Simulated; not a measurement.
# Nb2B3: one candidate of a structure search, part 3 of 4

Aim: relax a trial structure of Nb2B3 and see where it ends.

DFT PBE, scalar-relativistic, plane waves, PAW. Earlier steps stand in the parts before.

## Step 4: Spin check on a coarse mesh

input.yaml

```yaml
crystal:
  lattice:
    - [2.4725872297, -4.4289998416, 0.0]
    - [2.4725872297, 4.4289998416, 0.0]
    - [0.0, 0.0, 2.7664796574]
  atoms:
    - { symbol: Nb, position: [0.0, 0.5, 0.0], spin: 1.0 }
    - { symbol: Nb, position: [0.5, 0.0, 0.0], spin: 1.0 }
    - { symbol: B, position: [0.1880534359, 0.1880534359, 0.0] }
    - { symbol: B, position: [0.8119465641, 0.8119465641, 0.0] }
    - { symbol: B, position: [0.5, 0.5, 0.5] }
basis:
  ecutwfc: 420
kpoints:
  mp_grid: { grid: [4, 4, 6] }
hamiltonian:
  xc: pbe
scf:
  occupations: { method: gaussian, width: 0.1 }
  lower_state_search: "off"
output:
  forces: true
  stress: true
  eigenvalues: true
  populations: true
magnetization:
  spin_polarized: true
```

Command:

```bash
$ dft run input.yaml --threads 1 --pin off --max-ram 2560MiB --backend cpu --events-out ev --progress --plain --runs-dir out
```

Log, cut to the lines that bear on the results:

```text
[...]
SCF converged after 20 iterations
Magnetization: 0.1037 μB (17.5518 up, 17.4482 down)
Absolute magnetization: 0.1075 μB (∫|ρ↑−ρ↓|, with the PAW one-centre terms)
Spin contamination: 0.0007 ħ² per cell (⟨S²⟩ above its minimum at these occupations)
[...]
        0.000000      -0.078123       0.000000
        0.000000       0.000000      -0.203681
  P = ⅓ Tr σ = -0.0619 GPa (-0.619 kbar)
--- Band table (eV; the first three rows and the last of 56) ---
[... band rows left out ...]
[...]
--- Löwdin populations: 5 sites ---
  site symbol       q [e]    m [muB]
     0     Nb     12.6561     0.0481
     1     Nb     12.6561     0.0481
     2      B      3.2206     0.0046
     3      B      3.2206     0.0046
     4      B      3.1553    -0.0025
  spilling = 0.002611 (of n_electrons = 35.000000)
```

Run time: 11 s. Hardware: 1 thread of AMD EPYC 7R43 (Zen 3), shared host; peak memory 0.41 GiB.

Per atom:

```csv
atom,moment in the atom's sphere (μB),Löwdin electrons
Nb1,0.02,12.66
Nb2,0.02,12.66
B3,0.00,3.22
B4,0.00,3.22
B5,0.00,3.16
```

The same cell is solved with trial moments on Nb. The largest site moment that stays is 0.02 μB and the cell's total 0.10 μB. The workflow keeps spin only above 0.25 μB on a site, so the next run goes without spin.

## Step 5: Full relaxation

The end of the coarse run is made exact in the group found at a tolerance of 0.06 Å and reduced to its primitive cell.

input.yaml

```yaml
crystal:
  lattice:
    - [2.4725872297, -4.4289998416, 0.0]
    - [2.4725872297, 4.4289998416, 0.0]
    - [0.0, 0.0, 2.7664796574]
  atoms:
    - { symbol: Nb, position: [0.0, 0.5, 0.0] }
    - { symbol: Nb, position: [0.5, 0.0, 0.0] }
    - { symbol: B, position: [0.1880534359, 0.1880534359, 0.0] }
    - { symbol: B, position: [0.8119465641, 0.8119465641, 0.0] }
    - { symbol: B, position: [0.5, 0.5, 0.5] }
basis:
  ecutwfc: 420
kpoints:
  mp_grid: { grid: [10, 10, 14] }
hamiltonian:
  xc: pbe
scf:
  occupations: { method: gaussian, width: 0.1 }
output:
  forces: true
  stress: true
  eigenvalues: true
  write_density: true
  write_potential: true
  elf: true
  volumetric_format: npy
relax:
  adjacent_minimum: "off"
  f_tol: 0.01
  max_steps: 80
  cell: { stress_tol: 0.05 }
```

Command:

```bash
$ dft run input.yaml --threads 1 --pin off --max-ram 2560MiB --backend cpu --events-out ev --progress --plain --runs-dir out
```

Log:

```text
Warning: RAYON_NUM_THREADS=1 ignored (pool sized by the plan → 1); use --threads N
Engine: dft, x86_64-unknown-linux-gnu
Pseudopotentials: kind: paw
Pseudopotential: Nb, paw, valence charge 13, recommended cutoff 420 eV (normal), Nb.paw
Pseudopotential: B, paw, valence charge 3, recommended cutoff 420 eV (normal), B.paw
Functional definition: PBE
  parameter kappa = 0.804
  parameter beta = 0.06672455060314922
  exchange = pbe_x(kappa = kappa, mu = beta*pi^2/3)
  correlation = pbe_c(beta = beta)
Crystal: 5 atoms, lattice volume = 60.592 Å³
Basis set: ecut = 420 eV, 1207 PW (Γ), exchange–correlation on 72×72×40 points (8 copies of the dense FFT grid, shifted against one another)
Bands: 23, of which v1, the nominal top of the filled ones, is band 18 counted from 1 (17 counted from 0)
Symmetry: 8 space group operations
Space group: Cmmm (ITA 65), of the structure as read, at distance tolerance 3.9e-5 Å
k-points: 248 of 1400
Non-local potential: Nb, projectors of the file, l = 0: 3, l = 1: 2, l = 2: 2, l = 3: 1
Non-local potential: B, projectors of the file, l = 0: 2, l = 1: 2, l = 2: 1
PAW form: soft (Blöchl's): semilocal exchange-correlation on the pseudo side does not see the compensation charge
PAW one-centre angular grid: Nb, 590 points (default); XC on 64 Gauss nodes
PAW one-centre angular grid: B, 110 points (default); XC on 64 Gauss nodes
Initial density: superposition of atomic densities (neutral atoms: chi_scale 0, normalization atom), corrected by the library's trained network
Initial wavefunctions: pseudopotential atomic-orbital guess
Functional: x = pbe(κ = 0.804, μ = 0.2195149727645171), c = pbe(β = 0.06672455060314922)
SCF iter   1: F=—  HF=-9567.340693 eV  |F-HF|=—  |Δ(HF+E_count)|=         —  Δρ=6.95e-3  dr2=2.10e-2  ethr=1.77e-3  ⟨swp⟩=5.0  Hψ=25798  notcnv=0
preconditioner: auto → Kerker (q_TF=auto, 2.490 Å⁻¹)  [metal: Δε(μ)=0.004 eV  Ē_g=5.963 eV  σ=0.100 eV  W_gap=0.02  n_scr=12 (ndim 8)  ℏωp=20.8 eV  f_vac=0.000  D(μ)=3.55/eV (n_scr^D=32)]
SCF iter   2: F=—  HF=-9567.336614 eV  |F-HF|=—  |Δ(HF+E_count)|=   4.08e-3  Δρ=3.65e-3  dr2=5.88e-3  ethr=6.00e-5  ⟨swp⟩=1.0  Hψ=7688  notcnv=0
SCF iter   3: F=—  HF=-9567.335489 eV  |F-HF|=—  |Δ(HF+E_count)|=   1.13e-3  Δρ=6.01e-4  dr2=2.66e-4  ethr=1.68e-5  ⟨swp⟩=2.7  Hψ=9930  notcnv=0
SCF iter   4: F=—  HF=-9567.335450 eV  |F-HF|=—  |Δ(HF+E_count)|=   3.86e-5  Δρ=1.01e-4  dr2=6.44e-6  ethr=7.59e-7  ⟨swp⟩=2.1  Hψ=7259  notcnv=0
SCF iter   5: F=—  HF=-9567.335453 eV  |F-HF|=—  |Δ(HF+E_count)|=   3.33e-6  Δρ=2.46e-5  dr2=5.85e-7  ethr=1.84e-8  ⟨swp⟩=2.1  Hψ=7477  notcnv=0
SCF iter   6: F=-9567.335453 eV  HF=-9567.335453 eV  |F-HF|=7.57e-9  |Δ(HF+E_count)|=   3.69e-8  Δρ=6.10e-6  dr2=3.48e-8  ethr=2.86e-10  ⟨swp⟩=9.8  Hψ=34856  notcnv=0
SCF 1 converged in 6 iterations: F = -9567.335453 eV  dr2 = 3.48e-8
relax step   1: F+E_penalty+E_count = -9567.33545349 eV  Δ(F+E_penalty+E_count) = +0.000e0 eV  max|allowed force component| = 1.522e-1 eV/Å  Δτ_max = 0.0000 Å  P = +0.243 GPa  Ω = 60.592 Å³  (6 SCF iters, dr2 threshold 1.00e-7 eV, accepted)
Crystal: 5 atoms, lattice volume = 60.558 Å³
Initial density: handed on by an earlier stage of this run
Initial wavefunctions: those handed on with the density
iter 1 solved again at ethr=4.20e-6 eV; its pass at ethr=3.10e-3 eV (dr2=1.47e-3 eV) is discarded
SCF iter   1: F=—  HF=-9567.340069 eV  |F-HF|=—  |Δ(HF+E_count)|=         —  Δρ=1.40e-3  dr2=1.55e-3  ethr=4.20e-6  ⟨swp⟩=2.1  Hψ=31431  notcnv=0
preconditioner: auto → Kerker (q_TF=auto, 2.490 Å⁻¹)  [metal: Δε(μ)=0.004 eV  Ē_g=5.967 eV  σ=0.100 eV  W_gap=0.03  n_scr=12 (ndim 8)  ℏωp=20.8 eV  f_vac=0.000  D(μ)=3.53/eV (n_scr^D=32)]
SCF iter   2: F=—  HF=-9567.339844 eV  |F-HF|=—  |Δ(HF+E_count)|=   2.25e-4  Δρ=7.56e-4  dr2=4.07e-4  ethr=4.20e-6  ⟨swp⟩=1.4  Hψ=5921  notcnv=0
SCF iter   3: F=—  HF=-9567.339753 eV  |F-HF|=—  |Δ(HF+E_count)|=   9.04e-5  Δρ=1.17e-4  dr2=1.20e-5  ethr=1.16e-6  ⟨swp⟩=2.1  Hψ=6990  notcnv=0
iter 4 did not close the SCF: its close was put off for the readings that it lacked (scf_convergence_deferred on its scf_iter line)
SCF iter   4: F=-9567.339749 eV  HF=-9567.339749 eV  |F-HF|=5.01e-8  |Δ(HF+E_count)|=   3.79e-6  Δρ=2.73e-5  dr2=3.46e-7  ethr=3.44e-8  ⟨swp⟩=2.0  Hψ=6948  notcnv=0
iter 5 did not close the SCF: its close was put off for the readings that it lacked (scf_convergence_deferred on its scf_iter line)
SCF iter   5: F=-9567.339749 eV  HF=-9567.339749 eV  |F-HF|=6.38e-9  |Δ(HF+E_count)|=   1.14e-8  Δρ=4.55e-6  dr2=1.47e-8  ethr=9.90e-10  ⟨swp⟩=2.0  Hψ=7873  notcnv=0
SCF iter   6: F=-9567.339749 eV  HF=-9567.339749 eV  |F-HF|=3.82e-10  |Δ(HF+E_count)|=  3.35e-10  Δρ=1.03e-6  dr2=9.65e-10  ethr=4.19e-11  ⟨swp⟩=5.2  Hψ=30488  notcnv=0
SCF 2 converged in 6 iterations: F = -9567.339749 eV  dr2 = 9.65e-10
relax step   2: F+E_penalty+E_count = -9567.33974941 eV  Δ(F+E_penalty+E_count) = -4.296e-3 eV  max|allowed force component| = 1.381e-1 eV/Å  Δτ_max = 0.0066 Å  P = +0.202 GPa  Ω = 60.558 Å³  energy of the carried Pulay correction = +2.411e-5 eV  (6 SCF iters, dr2 threshold 5.00e-7 eV, accepted)
Crystal: 5 atoms, lattice volume = 59.667 Å³
Basis set: ecut = 420 eV, 1191 PW (Γ), exchange–correlation on 72×72×40 points (8 copies of the dense FFT grid, shifted against one another)
iter 1 solved again at ethr=1.95e-4 eV; its pass at ethr=3.10e-3 eV (dr2=6.83e-2 eV) is discarded
SCF iter   1: F=—  HF=-9567.338843 eV  |F-HF|=—  |Δ(HF+E_count)|=         —  Δρ=7.80e-3  dr2=6.88e-2  ethr=1.95e-4  ⟨swp⟩=1.0  Hψ=34039  notcnv=0
preconditioner: auto → Kerker (q_TF=auto, 2.496 Å⁻¹)  [metal: Δε(μ)=0.003 eV  Ē_g=6.034 eV  σ=0.100 eV  W_gap=0.01  n_scr=14 (ndim 8)  ℏωp=21.0 eV  f_vac=0.000  D(μ)=3.30/eV (n_scr^D=32)]
SCF iter   2: F=—  HF=-9567.328240 eV  |F-HF|=—  |Δ(HF+E_count)|=   1.06e-2  Δρ=4.36e-3  dr2=2.07e-2  ethr=1.95e-4  ⟨swp⟩=1.1  Hψ=5729  notcnv=0
SCF iter   3: F=—  HF=-9567.323426 eV  |F-HF|=—  |Δ(HF+E_count)|=   4.81e-3  Δρ=5.96e-4  dr2=2.40e-4  ethr=5.91e-5  ⟨swp⟩=2.0  Hψ=7590  notcnv=0
SCF iter   4: F=—  HF=-9567.323375 eV  |F-HF|=—  |Δ(HF+E_count)|=   5.04e-5  Δρ=1.11e-4  dr2=5.98e-6  ethr=6.85e-7  ⟨swp⟩=2.1  Hψ=8226  notcnv=0
iter 5 did not close the SCF: its close was put off for the readings that it lacked (scf_convergence_deferred on its scf_iter line)
SCF iter   5: F=-9567.323376 eV  HF=-9567.323376 eV  |F-HF|=8.52e-9  |Δ(HF+E_count)|=   4.37e-7  Δρ=2.01e-5  dr2=1.97e-7  ethr=1.71e-8  ⟨swp⟩=2.4  Hψ=9264  notcnv=0
SCF iter   6: F=-9567.323376 eV  HF=-9567.323376 eV  |F-HF|=3.19e-9  |Δ(HF+E_count)|=   1.32e-8  Δρ=3.95e-6  dr2=1.09e-8  ethr=5.63e-10  ⟨swp⟩=6.1  Hψ=36451  notcnv=0
the search or the solves at the SCF's close seem to have found levels that the self-consistency loop had missed (the run counts 1). By its estimate they hold under 1e-12 electrons; where the run keeps them, the occupations were computed again with them
SCF 3 converged in 6 iterations: F = -9567.323376 eV  dr2 = 1.09e-8
relax step   3: F+E_penalty+E_count = -9567.32337560 eV  Δ(F+E_penalty+E_count) = +1.637e-2 eV  max|allowed force component| = 3.830e-2 eV/Å  Δτ_max = 0.0434 Å  P = +1.316 GPa  Ω = 59.667 Å³  energy of the carried Pulay correction = +6.702e-4 eV  (6 SCF iters, dr2 threshold 5.00e-7 eV, rejected (line search))
[... 14 lines left out ...]
relax step   4: F+E_penalty+E_count = -9567.34377933 eV  Δ(F+E_penalty+E_count) = -4.030e-3 eV  max|allowed force component| = 6.998e-2 eV/Å  Δτ_max = 0.0266 Å  P = -0.668 GPa  Ω = 60.791 Å³  energy of the carried Pulay correction = -1.429e-4 eV  (8 SCF iters, accepted)
[... 13 lines left out ...]
relax step   5: F+E_penalty+E_count = -9567.34550697 eV  Δ(F+E_penalty+E_count) = -1.728e-3 eV  max|allowed force component| = 3.728e-3 eV/Å  Δτ_max = 0.0028 Å  P = +0.032 GPa  Ω = 60.453 Å³  energy of the carried Pulay correction = +9.969e-5 eV  (6 SCF iters, dr2 threshold 5.00e-7 eV, accepted)
[... 12 lines left out ...]
relax step   6: F+E_penalty+E_count = -9567.34552817 eV  Δ(F+E_penalty+E_count) = -2.120e-5 eV  max|allowed force component| = 2.220e-3 eV/Å  Δτ_max = 0.0006 Å  P = +0.008 GPa  Ω = 60.473 Å³  energy of the carried Pulay correction = +8.594e-5 eV  (6 SCF iters, accepted)
[... 12 lines left out ...]
relax step   7: F+E_penalty+E_count = -9567.34553187 eV  Δ(F+E_penalty+E_count) = -3.701e-6 eV  max|allowed force component| = 6.238e-5 eV/Å  Δτ_max = 0.0001 Å  P = -0.004 GPa  Ω = 60.471 Å³  energy of the carried Pulay correction = +8.684e-5 eV  (6 SCF iters, accepted)
Initial wavefunctions: pseudopotential atomic-orbital guess (no wavefunctions were taken with the density)
iter 1 solved again at ethr=5.25e-9 eV; its pass at ethr=3.10e-3 eV (dr2=1.84e-6 eV) is discarded
SCF iter   1: F=—  HF=-9567.345538 eV  |F-HF|=—  |Δ(HF+E_count)|=         —  Δρ=4.04e-5  dr2=9.27e-8  ethr=5.25e-9  ⟨swp⟩=3.9  Hψ=42842  notcnv=0
preconditioner: auto → Kerker (q_TF=auto, 2.491 Å⁻¹)  [metal: Δε(μ)=0.000 eV  Ē_g=5.978 eV  σ=0.100 eV  W_gap=0.00  n_scr=12 (ndim 8)  ℏωp=20.8 eV  f_vac=0.000  D(μ)=3.13/eV (n_scr^D=32)]
SCF iter   2: F=—  HF=-9567.345539 eV  |F-HF|=—  |Δ(HF+E_count)|=   4.73e-7  Δρ=2.13e-5  dr2=2.53e-8  ethr=2.65e-10  ⟨swp⟩=2.0  Hψ=8011  notcnv=0
SCF iter   3: F=—  HF=-9567.345539 eV  |F-HF|=—  |Δ(HF+E_count)|=   2.68e-7  Δρ=8.86e-7  dr2=1.08e-10  ethr=7.23e-11  ⟨swp⟩=2.0  Hψ=8113  notcnv=0
iter 4 did not close the SCF: its close was put off for the readings that it lacked (scf_convergence_deferred on its scf_iter line)
SCF iter   4: F=-9567.345539 eV  HF=-9567.345539 eV  |F-HF|=3.64e-12  |Δ(HF+E_count)|=  2.18e-10  Δρ=8.74e-8  dr2=1.93e-12  ethr=1.00e-12  ⟨swp⟩=2.1  Hψ=9672  notcnv=0
iter 5 did not close the SCF: its close was put off for the readings that it lacked (scf_convergence_deferred on its scf_iter line)
SCF iter   5: F=-9567.345539 eV  HF=-9567.345539 eV  |F-HF|=5.46e-12  |Δ(HF+E_count)|=    0.00e0  Δρ=1.92e-8  dr2=1.49e-13  ethr=1.00e-12  ⟨swp⟩=1.0  Hψ=5704  notcnv=0
iter 6 did not close the SCF: its close was put off for the readings that it lacked (scf_convergence_deferred on its scf_iter line)
SCF iter   6: F=-9567.345539 eV  HF=-9567.345539 eV  |F-HF|=1.82e-12  |Δ(HF+E_count)|=  1.82e-12  Δρ=3.11e-9  dr2=7.47e-15  ethr=1.00e-12  ⟨swp⟩=1.0  Hψ=5704  notcnv=0
iter 7 did not close the SCF: its close was put off for the readings that it lacked (scf_convergence_deferred on its scf_iter line)
SCF iter   7: F=-9567.345539 eV  HF=-9567.345539 eV  |F-HF|=0.00e0  |Δ(HF+E_count)|=  1.82e-12  Δρ=6.73e-10  dr2=4.41e-16  ethr=1.00e-12  ⟨swp⟩=1.0  Hψ=5704  notcnv=0
SCF iter   8: F=-9567.345539 eV  HF=-9567.345539 eV  |F-HF|=0.00e0  |Δ(HF+E_count)|=  3.64e-12  Δρ=1.62e-10  dr2=1.90e-17  ethr=1.00e-12  ⟨swp⟩=1.4  Hψ=12514  notcnv=0
SCF 8 converged in 8 iterations: F = -9567.345539 eV  dr2 = 1.90e-17
relax step   8: F+E_penalty+E_count = -9567.34553906 eV  Δ(F+E_penalty+E_count) = -7.193e-6 eV  max|allowed force component| = 3.778e-4 eV/Å  Δτ_max = 0.0000 Å  P = -0.001 GPa  Ω = 60.471 Å³  stress off target by 1.14e-2 GPa  SCF on the basis re-selected at this cell (its energy is not comparable with the rows above)  (8 SCF iters)
basis re-selected at this cell: Δ(F+E_penalty+E_count) = -7.193e-6 eV, ΔP = +0.003 GPa vs the last step (what re-selecting the basis moved, of the pressure what is left beyond the Pulay correction that the steps carried, after the strain that the cell walked since its last selection, with what the two solves' SCF thresholds leave and, on support functions, any second-order correction that the steps lacked; it is no measure of the basis error at this ecutwfc). This SCF's stress stands 1.14e-2 GPa from its target on what of the cell is left free (relax.cell.stress_tol is 5.00e-2 GPa) and its largest allowed force component is 3.78e-4 eV/Å (relax.f_tol is 1.00e-2 eV/Å): within both
SCF converged after 8 iterations
Free energy (F): -9567.345539 eV
Harris-Foulkes:  -9567.345539 eV  (|F-HF|=0.00e0)
Internal energy: -9567.329898 eV  (E = F + TS)
E sigma→0 (E₀):  -9567.337719 eV
Entropy (-TS):   -0.015641 eV (-3.128 meV/atom)
Fermi energy:    14.471615 eV
--- Per-component energies (eV) ---
  E_band       = -161.723432
  E_kinetic    = 928.088835
  E_local      = -1896.346138  (includes V_loc(G=0)·N_el)
  E_nonlocal   = 279.156173
  E_hartree    = 644.501143
  E_xc         = -444.674961
  E_vxc        = -536.897385  (∫ρ·V_xc dr)
  E_paw        = -6383.491790  (= ΣΔE_a)
  E_vpaw       = -224.727211  (= ΣTr[D̂ρ^β])
  E_aug_tail   = 0.000009  (compensation charges beyond the density's cutoff)
  E_ewald      = -2694.563168
  E_smearing   = -0.015641  (= −TS)
  E_closure    = -0.000000  (closes the sum)
  Σ components = -9567.345539   (vs F -9567.345539, Δ=0.00e0)
--- Forces (eV/Å), atoms counted from 1 ---
  atom   1  Nb     0.00000000     0.00000000     0.00000000
  atom   2  Nb     0.00000000     0.00000000     0.00000000
  atom   3  B     -0.00037777     0.00000000     0.00000000
  atom   4  B      0.00037777     0.00000000     0.00000000
  atom   5  B     -0.00000000     0.00000000     0.00000000
  max |Σ_I F_I| component: 1.58e-30 eV/Å
--- Stress (GPa, compression-positive) ---
        0.011414       0.000000       0.000000
        0.000000      -0.010518       0.000000
        0.000000       0.000000      -0.004443
  P = ⅓ Tr σ = -0.0012 GPa (-0.012 kbar)
--- Band table (eV; the first three rows and the last of 248) ---
  k-point 0: bands = ["-40.4725", "-40.0415", "-17.8373", "-16.6548", "-16.2834", "-15.8096", "-15.5158", "-15.1735", "2.4884", "6.4640", "8.0631", "10.4591", "11.1667", "11.1737", "11.9933", "12.8003", "14.3453", "14.8264", "15.2808", "15.9919", "16.9454", "17.0496", "18.2982"]
  k-point 1: bands = ["-40.4639", "-40.0334", "-17.8274", "-16.6461", "-16.2757", "-15.8838", "-15.5826", "-15.1680", "2.5750", "6.5317", "8.1253", "10.5817", "11.1604", "11.2951", "12.0489", "13.0586", "13.7776", "14.8522", "15.5318", "15.6314", "16.7566", "16.7666", "18.3213"]
  k-point 2: bands = ["-40.4398", "-40.0106", "-17.7994", "-16.6214", "-16.2539", "-16.0882", "-15.7672", "-15.1525", "2.8318", "6.7303", "8.3091", "10.8259", "11.1161", "11.6474", "12.1951", "12.8650", "13.8271", "14.5502", "14.9941", "15.6632", "16.0231", "16.7603", "18.3871"]
  k-point 247: bands = ["-40.2956", "-39.8749", "-17.6337", "-17.1903", "-16.7775", "-16.4845", "-16.1214", "-15.0605", "6.5097", "7.0592", "9.5145", "9.8528", "10.3019", "10.4180", "11.2439", "11.8060", "12.7707", "13.5162", "13.7248", "15.3080", "16.2520", "17.4634", "18.1408"]
--- Relaxed structure (7 steps of the walk, 6 accepted, 1 SCFs on fresh bases) ---
  F+E_penalty+E_count = -9567.34553906 eV   max|allowed force component| = 3.778e-4 eV/Å   (the final SCF, on the basis selected at the relaxed cell)
  cell:  # Å, volume = 60.4713 Å³
    - [2.5045200784749984, -4.412031936559443, 0.0]
    - [2.5045200784749984, 4.412031936559443, 0.0]
    - [0.0, 0.0, 2.7362511017941626]
  atoms:
    - { symbol: Nb, position: [0.0, 0.5, 0.0] }
    - { symbol: Nb, position: [0.5, 0.0, 0.0] }
    - { symbol: B, position: [0.1820114757327501, 0.1820114757327501, 0.0] }
    - { symbol: B, position: [0.81798852426725, 0.81798852426725, 0.0] }
    - { symbol: B, position: [0.5, 0.5, 0.5] }
```

Wall time 2.3 min (1 thread of AMD EPYC 7R43 (Zen 3), shared host); peak memory 0.6 GiB.

The steps of the relaxation:

```csv
step,energy from step 1 (eV/cell),largest force component (eV/Å),pressure (GPa),volume (Å³)
1,0.0000,0.1522,0.24,60.59
2,-0.0043,0.1381,0.20,60.56
3,0.0121,0.0383,1.32,59.67
4,-0.0083,0.0700,-0.67,60.79
5,-0.0101,0.0037,0.03,60.45
6,-0.0101,0.0022,0.01,60.47
7,-0.0101,0.0001,0.00,60.47
8,-0.0101,0.0004,0.00,60.47
```

Step 1 is the start. Step 8 repeats the geometry before it on a plane-wave basis chosen anew for that cell, so its energy need not be comparable with the rows above. Step 3 was tried and not accepted.

Lengths and angles in the start's conventional setting:

|  | before | after | change |
| --- | --- | --- | --- |
| a (Å) | 4.945 | 5.009 | +1.3 % |
| b (Å) | 8.858 | 8.824 | -0.4 % |
| c (Å) | 2.766 | 2.736 | -1.1 % |
| volume (Å³/atom) | 12.12 | 12.09 | -0.2 % |
| shortest distance (Å) | 1.860 | 1.823 | -2.0 % |
| space group (0.01 Å) | Cmmm | Cmmm | same |

Forces and stress were held to the start's 8 operations: a distortion of lower symmetry was not tested.

Axes a, b and c in the maps are those of this run's conventional cell (a, b, c = 5.009, 8.824, 2.736 Å).

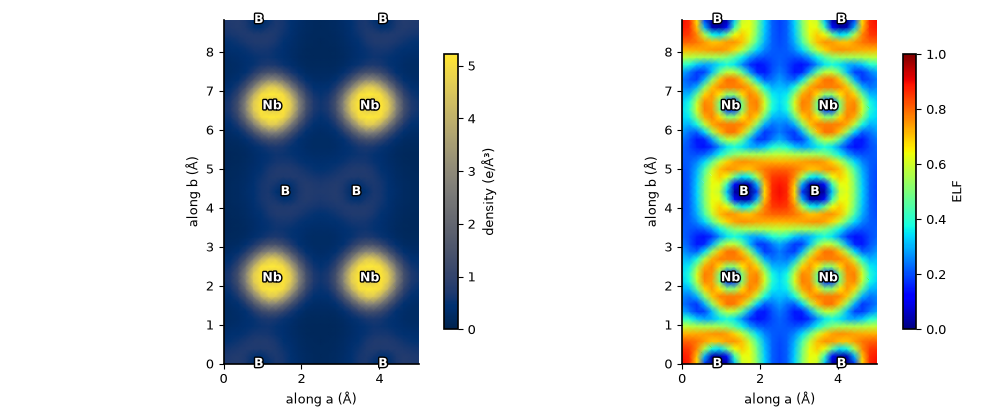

Density (left) and ELF (right) in a lattice plane of the grid's cell (edges 5.01 and 8.82 Å, at 0.000 of the third edge), which holds Nb and B. Only atoms in the plane are labelled. Both are smooth fields of the valence electrons: close to the nuclei they are not physical.

The highest ELF values outside the cores: 0.90 on the B–B line, 0.9 Å from B; 0.76 on the B–Nb line, 0.8 Å from B; 0.71 beside B, off the lines to its neighbours, 0.8 Å from B.

[end of part 3 of 4]
